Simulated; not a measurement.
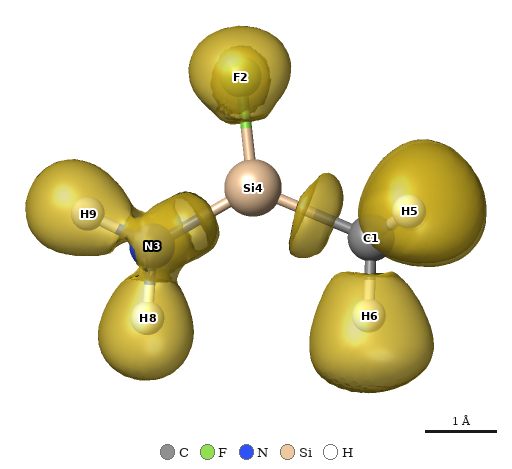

Figure 1: CH5FNSi (charge +1). Isosurface of the electron localisation function at 0.8 (yellow), seen across its widest extent. Only the valence region is drawn (cores and ρ < 0.01 e/Å³ removed).

Geometry: B3LYP-D3(BJ)/def2-SVP.

Method: isolated molecule in a Gaussian basis; Kohn-Sham density functional theory, functional PBE0.

The calculation's input:

```
crystal:
  periodic: [false, false, false]
  atoms:
    - {symbol: C, position_ang: [-0.157412, -0.016876, 1.129298]}
    - {symbol: F, position_ang: [-2.525535, 1.236179, -0.071464]}
    - {symbol: N, position_ang: [-1.648016, 2.505589, 2.149493]}
    - {symbol: Si, position_ang: [-1.447778, 1.262674, 1.087362]}
    - {symbol: H, position_ang: [0.420879, 0.019131, 0.189646]}
    - {symbol: H, position_ang: [0.516986, 0.129186, 1.986852]}
    - {symbol: H, position_ang: [-0.633345, -1.010829, 1.194060]}
    - {symbol: H, position_ang: [-1.041698, 2.670056, 2.953915]}
    - {symbol: H, position_ang: [-2.397917, 3.195499, 2.069003]}
basis:
  gaussian:
    orbitals: def2-TZVPD
total_charge: 1
hamiltonian:
  xc: pbe0
output: {forces: true, orbitals: {seedname: orbitals}}
```

Run with:

```sh
dft run input.yaml --threads 2 --pin off --max-ram 4350MiB --events-out events.jsonl --progress --plain --runs-dir runs
```

> Identify the bonds, lone pairs and shells in this picture.

The surface consists of one region between bonded C–Si atoms (shared pairs), three regions around hydrogen nuclei, one region wrapped around F (its lone pairs, merged into a ring or cap) and one joined region spread over several atoms (H, N, Si), in which their bonds and any lone pairs are merged.

Values along some short contacts:
Si–F (1.58 Å): the ELF peaks at about 0.80 in the valence shell of F, 0.6 Å from its nucleus, and is about 0.50 at the midpoint. Si–N (1.65 Å): the ELF peaks at about 0.90 between the atoms; a short, strongly polar bond.

The run behind this (9 atoms in its input) took 7.8 s of wall time on 2 threads of AMD EPYC 7R43 (Zen 3). The host was shared with other jobs. The program was a development build.
